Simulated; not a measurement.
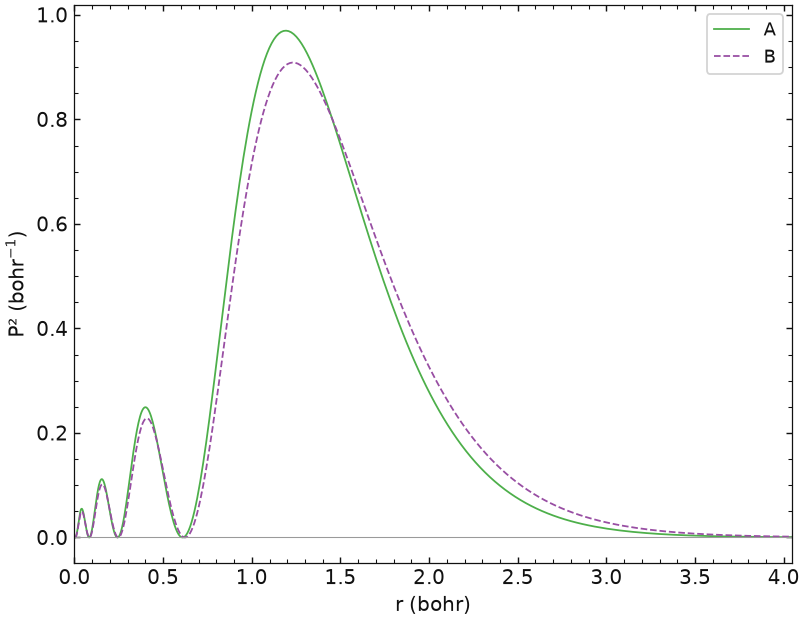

Two nuclei with the same 68 electrons, [Xe] 4f14, were computed: Lu³⁺; Yb²⁺. Theory: scalar-relativistic Kohn-Sham, exchange-only LDA, spin-unpolarised, spherical densities, finite nucleus (computed with the in-house radial solver).

The plot shows P² of the 5p orbital in both runs (large components where relativistic).

Q: Assign A and B.

Answer: A is Lu³⁺ (⟨r⟩ = 1.37 bohr, eigenvalue −56.6 eV); B is Yb²⁺ (⟨r⟩ = 1.44 bohr, eigenvalue −40.9 eV). The larger nuclear charge pulls the orbital in.

Time and hardware: of two timed runs behind this, the shorter took 2 s of wall time and the longer 3.4 s, on one thread (processor not recorded).
